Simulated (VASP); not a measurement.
# The low-index faces of La, part 2 of 5

How do surface energy, work function and relaxation of La depend on the face?

VASP 6.6.1; PBEsol; plane waves and PAW (La).

So far. Step 3 (The bulk reference, job self-consistent run, k-mesh …): The run ends at a pressure of -0.06 GPa.

### 4. Surface relaxation, 8 atoms, face La(0001)

System of this step: La(0001). The cell holds 8 atoms: 8 La. Cell: a = 3.661 Å, b = 3.661 Å, c = 35.841 Å, α = 90.0°, β = 90.0°, γ = 60.0°. It derives from La. 8 layers of hcp La, cut at this functional's lattice. Vacuum lies along c.

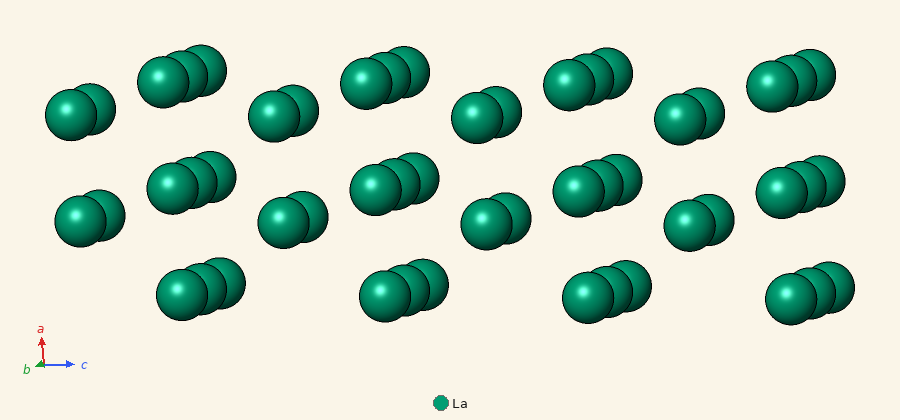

The cell of this step (lanthanum teal). 2×2×1 cells are drawn. Some periodic images of atoms are drawn too.

All atoms relax at the fixed cell.

Contents of INCAR:

```
SYSTEM = La
PREC = Normal
ENCUT = 320
EDIFF = 1E-05
NELM = 120
ISMEAR = 1
SIGMA = 0.15
LREAL = .FALSE.
ALGO = Fast
GGA = PS
NBANDS = 54
LASPH = .TRUE.
LORBIT = 11
LWAVE = .FALSE.
LCHARG = .FALSE.
KPAR = 4
IBRION = 2
NSW = 40
ISIF = 2
EDIFFG = -0.03
POTIM = 0.4
MAXMIX = 40
```

Contents of POSCAR:

```
La
1.0
    3.6611282867      0.0000000000      0.0000000000
    1.8305641434      3.1706301028      0.0000000000
    0.0000000000      0.0000000000     35.8409676542
La
8
Direct
    0.6666666700      0.6666666700      0.2092577400
    0.0000000000      0.0000000000      0.2923269600
    0.6666666700      0.6666666700      0.3753961800
    0.0000000000      0.0000000000      0.4584653900
    0.6666666700      0.6666666700      0.5415346100
    0.0000000000      0.0000000000      0.6246038200
    0.6666666700      0.6666666700      0.7076730400
    0.0000000000      0.0000000000      0.7907422600
```

Contents of KPOINTS:

```
Automatic mesh
0
Gamma
12 12 1
0 0 0
```

PAW data sets: La (PBE family, release 64).

Launch:

```console
$ mpirun -np 4 vasp_std
```

Output:

```text
[banner, memory and clock lines left out]
running    4 mpi-ranks, on    1 nodes
 distrk:  each k-point on    1 cores,    4 groups
 distr:  one band on    1 cores,    1 groups

 POSCAR found type information on POSCAR La
 POSCAR found :  1 types and       8 ions
 [... a notice as in an earlier step ...]

 LDA part: xc-table for (Slater+PW92), standard interpolation
 POSCAR, INCAR and KPOINTS ok, starting setup
 FFT: planning ... GRIDC
 FFT: planning ... GRID_SOFT
 FFT: planning ... GRID
 WAVECAR not read
 entering main loop
       N       E                     dE             d eps       ncg     rms          rms(c)
DAV:   1     0.122120912332E+04    0.12212E+04   -0.23284E+04  2156   0.144E+03
DAV:   2     0.361628768889E+03   -0.85958E+03   -0.84137E+03  2860   0.429E+02
DAV:   3     0.214190361629E+02   -0.34021E+03   -0.33689E+03  3300   0.303E+02
DAV:   4    -0.327278596618E+02   -0.54147E+02   -0.52880E+02  3704   0.123E+02
DAV:   5    -0.420943602803E+02   -0.93665E+01   -0.90961E+01  4032   0.554E+01    0.893E+00
RMM:   6    -0.574246708238E+02   -0.15330E+02   -0.42752E+01  3073   0.680E+01    0.115E+01
RMM:   7    -0.414947632595E+02    0.15930E+02   -0.29953E+01  2796   0.314E+01    0.613E+00
RMM:   8    -0.398318349189E+02    0.16629E+01   -0.12865E+01  3250   0.165E+01    0.394E+00
RMM:   9    -0.401143613201E+02   -0.28253E+00   -0.10784E+01  3338   0.940E+00    0.206E+00
RMM:  10    -0.406402320829E+02   -0.52587E+00   -0.52105E+00  3404   0.649E+00    0.159E+00
[... 99 further cycles ...]
RMM: 111    -0.412517832024E+02   -0.47506E-03   -0.12726E-03  2954   0.110E-01    0.904E-02
RMM: 112    -0.412517413906E+02    0.41812E-04   -0.35589E-04  2144   0.784E-02    0.865E-02
RMM: 113    -0.412513426656E+02    0.39873E-03   -0.26570E-04  2464   0.935E-02    0.687E-02
RMM: 114    -0.412510497348E+02    0.29293E-03   -0.75084E-04  2984   0.114E-01    0.424E-02
RMM: 115    -0.412510652446E+02   -0.15510E-04   -0.14886E-04  1956   0.715E-02    0.365E-02
RMM: 116    -0.412510663715E+02   -0.11268E-05   -0.91014E-04  3000   0.104E-01    0.197E-02
RMM: 117    -0.412511460626E+02   -0.79691E-04   -0.48836E-04  2155   0.784E-02    0.219E-02
RMM: 118    -0.412514073110E+02   -0.26125E-03   -0.94897E-04  2885   0.980E-02    0.421E-02
RMM: 119    -0.412514893568E+02   -0.82046E-04   -0.40671E-04  2072   0.812E-02    0.485E-02
RMM: 120    -0.412515957143E+02   -0.10636E-03   -0.31818E-04  1967   0.753E-02
|                                                                             |
|           W    W    AA    RRRRR   N    N  II  N    N   GGGG   !!!           |
|           W    W   A  A   R    R  NN   N  II  NN   N  G    G  !!!           |
|           W    W  A    A  R    R  N N  N  II  N N  N  G       !!!           |
|           W WW W  AAAAAA  RRRRR   N  N N  II  N  N N  G  GGG   !            |
|           WW  WW  A    A  R   R   N   NN  II  N   NN  G    G                |
|           W    W  A    A  R    R  N    N  II  N    N   GGGG   !!!           |
|                                                                             |
|     The electronic self-consistency was not achieved in the given           |
|     number of steps (NELM). The forces and other quantities evaluated       |
|     might not be reliable so examine the results carefully. If you find     |
|     spurious results, we suggest increasing NELM, if you were close to      |
|     convergence or switching to a different ALGO or adjusting the           |
|     density mixing parameters otherwise.                                    |
|                                                                             |

   1 F= -.41251596E+02 E0= -.41253679E+02  d E =-.412516E+02
 curvature:   0.00 expect dE= 0.000E+00 dE for cont linesearch  0.000E+00
 trial: gam= 0.00000 g(F)=  0.855E-02 g(S)=  0.000E+00 ort = 0.000E+00 (trialstep = 0.100E+01)
 search vector abs. value=  0.855E-02
 bond charge predicted
       N       E                     dE             d eps       ncg     rms          rms(c)
DAV:   1    -0.412533844688E+02   -0.18951E-02   -0.77267E-01  2872   0.345E+00    0.265E-01
RMM:   2    -0.412781486798E+02   -0.24764E-01   -0.12661E-01  2980   0.212E+00    0.515E-01
RMM:   3    -0.412601061731E+02    0.18043E-01   -0.18855E-02  2883   0.791E-01    0.229E-01
RMM:   4    -0.412594553469E+02    0.65083E-03   -0.53948E-03  2983   0.278E-01    0.177E-01
RMM:   5    -0.412583597982E+02    0.10955E-02   -0.71907E-03  2977   0.295E-01    0.766E-02
RMM:   6    -0.412589537463E+02   -0.59395E-03   -0.78733E-03  3064   0.242E-01    0.475E-02
RMM:   7    -0.412588908276E+02    0.62919E-04   -0.81543E-04  2962   0.126E-01    0.390E-02
RMM:   8    -0.412592838217E+02   -0.39299E-03   -0.15161E-03  2900   0.118E-01    0.619E-02
RMM:   9    -0.412593920853E+02   -0.10826E-03   -0.52442E-04  2836   0.840E-02    0.701E-02
RMM:  10    -0.412595282191E+02   -0.13613E-03   -0.56389E-04  2622   0.782E-02    0.751E-02
RMM:  11    -0.412597527601E+02   -0.22454E-03   -0.40789E-04  2557   0.786E-02    0.827E-02
RMM:  12    -0.412591507040E+02    0.60206E-03   -0.38760E-04  2574   0.121E-01    0.521E-02
RMM:  13    -0.412593105639E+02   -0.15986E-03   -0.73769E-05  1820   0.678E-02    0.556E-02
RMM:  14    -0.412596311542E+02   -0.32059E-03   -0.27741E-04  2298   0.816E-02    0.696E-02
RMM:  15    -0.412596870967E+02   -0.55943E-04   -0.13553E-04  1861   0.676E-02    0.731E-02
RMM:  16    -0.412597420603E+02   -0.54964E-04   -0.10552E-04  1761   0.677E-02    0.759E-02
RMM:  17    -0.412598497393E+02   -0.10768E-03   -0.12290E-04  1808   0.729E-02    0.805E-02
RMM:  18    -0.412598751000E+02   -0.25361E-04   -0.72580E-05  1639   0.743E-02    0.821E-02
RMM:  19    -0.412598813885E+02   -0.62885E-05   -0.55230E-05  1564   0.738E-02
   2 F= -.41259881E+02 E0= -.41261657E+02  d E =-.828567E-02
[...]
3 F= -.41276894E+02 E0= -.41278275E+02  d E =-.252984E-01
[...]
WARNING in EDDRMM: call to ZHEGV failed, returncode =   6  3     46
[...]
4 F= -.41282057E+02 E0= -.41282398E+02  d E =-.304611E-01
[...]
5 F= -.41285162E+02 E0= -.41285867E+02  d E =-.335660E-01
[...]
6 F= -.41285279E+02 E0= -.41285880E+02  d E =-.336829E-01
 curvature:  -2.40 expect dE=-0.329E-03 dE for cont linesearch -0.472E-04
 ZBRENT: interpolating
 opt :   7.8008  next Energy=   -41.285313 (dE=-0.337E-01)
 bond charge predicted
       N       E                     dE             d eps       ncg     rms          rms(c)
DAV:   1    -0.412852239590E+02    0.50712E-04   -0.21275E-02  2884   0.584E-01    0.458E-02
RMM:   2    -0.412852541226E+02   -0.30164E-04   -0.12586E-03  2781   0.312E-01    0.198E-02
RMM:   3    -0.412852976374E+02   -0.43515E-04   -0.43562E-04  2567   0.919E-02    0.956E-03
RMM:   4    -0.412853061730E+02   -0.85356E-05   -0.63589E-05  1807   0.628E-02
   7 F= -.41285306E+02 E0= -.41285932E+02  d E =-.337105E-01
 curvature:  -1.75 expect dE=-0.171E-03 dE for cont linesearch -0.159E-04
 trial: gam=-0.02120 g(F)=  0.981E-04 g(S)=  0.000E+00 ort = 0.279E-03 (trialstep = 0.236E+01)
 search vector abs. value=  0.901E-04
 reached required accuracy - stopping structural energy minimisation
```

Run time: 8.4 min. Hardware: 4 MPI ranks of Intel Xeon Platinum 8559C (Emerald Rapids), shared host; peak memory 1.3 GiB.

Parts of OUTCAR (step 4):

```text
  LATTYP: Found a hexagonal cell.
 ALAT       =     3.6611282867
 C/A-ratio  =     9.7895962248

 Subroutine GETGRP returns: Found 12 space group operations
 (whereof  6 operations were pure point group operations)

The static configuration has the point symmetry C_3v.
 The point group associated with its full space group is D_3d.

 Found     19 irreducible k-points:

   k-points           NKPTS =     19   k-points in BZ     NKDIM =     19   number of bands    NBANDS=     54

   dimension x,y,z NGX =    16 NGY =   16 NGZ =  160
   dimension x,y,z NGXF=    32 NGYF=   32 NGZF=  320

   ENCUT  =  320.0 eV  23.52 Ry    4.85 a.u.   5.34  5.34 52.28*2*pi/ulx,y,z

   NELECT =      88.0000    total number of electrons

 E-fermi :   4.5532

 k-point     1 :       0.0000    0.0000    0.0000
  band No.  band energies     occupation
    ...
     36       2.4880      2.00000
     37       2.7221      2.00000
     38       2.7628      2.00000
     39       2.8411      2.00000
     40       2.8541      2.00000
     41       4.7785     -0.05513
     42       4.8011     -0.04134
     43       5.2644     -0.00000
     44       5.4426     -0.00000
     45       5.5567     -0.00000
    ...

 k-point     2 :       0.0833   -0.0000    0.0000
  band No.  band energies     occupation
    ...
     36       2.6812      2.00000
     37       2.9196      2.00000
     38       2.9553      2.00000
     39       3.0401      2.00000
     40       3.0573      2.00000
     41       4.6900     -0.02667
     42       4.7559     -0.06680
     43       5.1257     -0.00000
     44       5.1853     -0.00000
     45       5.2686     -0.00000
    ...

  Total       -1.1973327     -1.1973327     -0.0376739     -0.0000000      0.0000000     -0.0000000
  in kB       -4.6108946     -4.6108946     -0.1450812     -0.0000000      0.0000000     -0.0000000
  external PRESSURE =      -3.1222901 kB  Pullay stress =       0.0000000 kB

  energy-cutoff  :      320.00
  volume of cell :      416.04
      direct lattice vectors                 reciprocal lattice vectors
     3.661128287  0.000000000  0.000000000     0.273139842 -0.157697361  0.000000000
     1.830564143  3.170630103  0.000000000     0.000000000  0.315394722  0.000000000
     0.000000000  0.000000000 35.840967654     0.000000000  0.000000000  0.027901032

 POSITION                                       TOTAL-FORCE (eV/Angst)
 -----------------------------------------------------------------------------------
      3.66113      2.11375      7.55246        -0.000000     -0.000000      0.016894
      0.00000      0.00000     10.40078        -0.000000      0.000000     -0.015066
      3.66113      2.11375     13.48709        -0.000000     -0.000000     -0.027379
      0.00000      0.00000     16.41247        -0.000000     -0.000000      0.003025
      3.66113      2.11375     19.42850         0.000000      0.000000     -0.003025
      0.00000      0.00000     22.35387         0.000000      0.000000      0.027379
      3.66113      2.11375     25.44019         0.000000      0.000000      0.015066
      0.00000      0.00000     28.28851         0.000000      0.000000     -0.016894
 -----------------------------------------------------------------------------------
    total drift:                               -0.000099     -0.000057      0.000078

  FREE ENERGIE OF THE ION-ELECTRON SYSTEM (eV)
  ---------------------------------------------------
  free  energy   TOTEN  =       -41.2853061730 eV

  energy  without entropy=      -41.2871824997  energy(sigma->0) =      -41.28593162

 total charge
# of ion       s       p       d       f       tot
--------------------------------------------------
    1        2.098   5.524   0.920   0.094   8.637
    2        2.103   5.526   0.944   0.093   8.666
    3        2.100   5.526   0.938   0.090   8.654
    4        2.102   5.524   0.942   0.094   8.662
    5        2.102   5.524   0.942   0.094   8.662
    6        2.100   5.526   0.938   0.090   8.654
    7        2.103   5.526   0.944   0.093   8.666
    8        2.098   5.524   0.920   0.094   8.637
--------------------------------------------------
tot         16.808  44.200   7.489   0.741  69.238

[... 1 part as in an earlier step ...]

[... 7 further parts left out ...]
```

The run keeps the 12 symmetry operations of its start, so it cannot find a distortion of lower symmetry.

Relaxation path:

```csv
step,energy less that of the first step (eV),largest force (eV/Å)
1,0.0000,0.2541
2,-0.0083,0.2376
3,-0.0253,0.1378
4,-0.0305,0.1001
5,-0.0336,0.0394
6,-0.0337,0.0398
7,-0.0337,0.0274
```

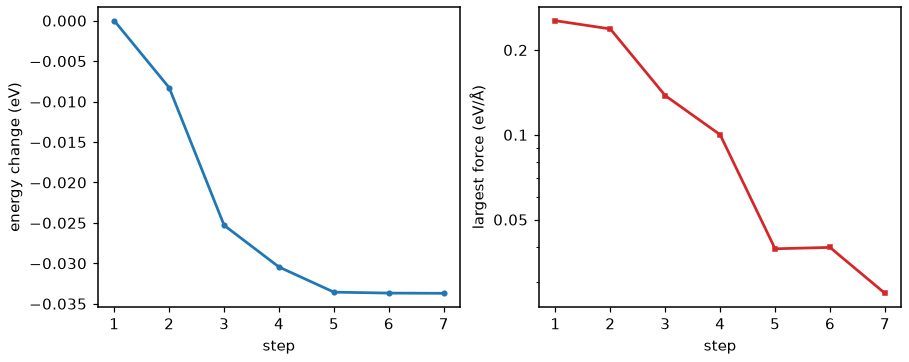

Energy and largest force along the relaxation.

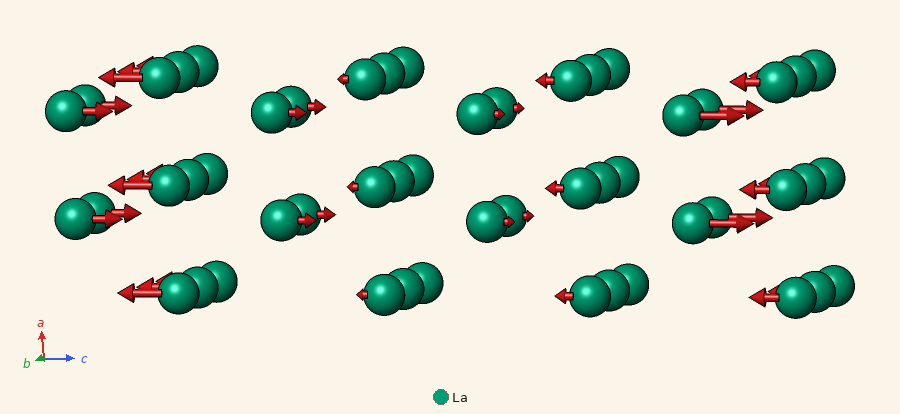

Displacements in the relaxation, exaggerated; the longest in the cell stands for 0.08 Å. 2×2×1 cells are drawn. Some periodic images of atoms are drawn too.

The atoms that moved most (Å):

```csv
atom,dx,dy,dz,length
La7,0.000,0.000,0.077,0.077
La2,0.000,0.000,-0.077,0.077
La8,0.000,0.000,-0.052,0.052
La1,0.000,0.000,0.052,0.052
La3,0.000,0.000,0.033,0.033
La6,0.000,0.000,-0.033,0.033
La4,0.000,0.000,-0.019,0.019
La5,0.000,0.000,0.019,0.019
```

The relaxed structure:

```
La
1.0
     3.66113    0.00000    0.00000
     1.83056    3.17063    0.00000
     0.00000    0.00000   35.84097
La
8
Direct
  0.66667 0.66667 0.21072
  0.00000 0.00000 0.29019
  0.66667 0.66667 0.37630
  0.00000 0.00000 0.45792
  0.66667 0.66667 0.54208
  0.00000 0.00000 0.62370
  0.66667 0.66667 0.70981
  0.00000 0.00000 0.78928
```

This step gave:

```yaml
electronic_cycles: 209
electrons: 88
free_energy_toten: -41.29 eV
energy_at_zero_smearing: -41.29 eV
fermi_energy: 4.553 eV
```

The run ended after 7 ionic steps, 0.034 eV below its first step, once the forces on the free atoms met EDIFFG = -0.03.

[end of part 2 of 5]

[Lines on the potential files, build, host, timing and source positions are cut from VASP's logs without a mark.]

[Logs are printed without paths, hosts, clocks, repeated set-up lines and the standing remarks that a program may print on its own settings, such as how far it seeks lower states.]

[Hosts, paths, dates, database ids (printed as entryN), source tags and the programs' standing remarks are cut or masked in the printed files.]

[Runs that stopped without an error message from VASP are left out.]

[In band tables of VASP the shares of atoms and orbitals are scaled to a sum of 1 inside the atoms' spheres.]
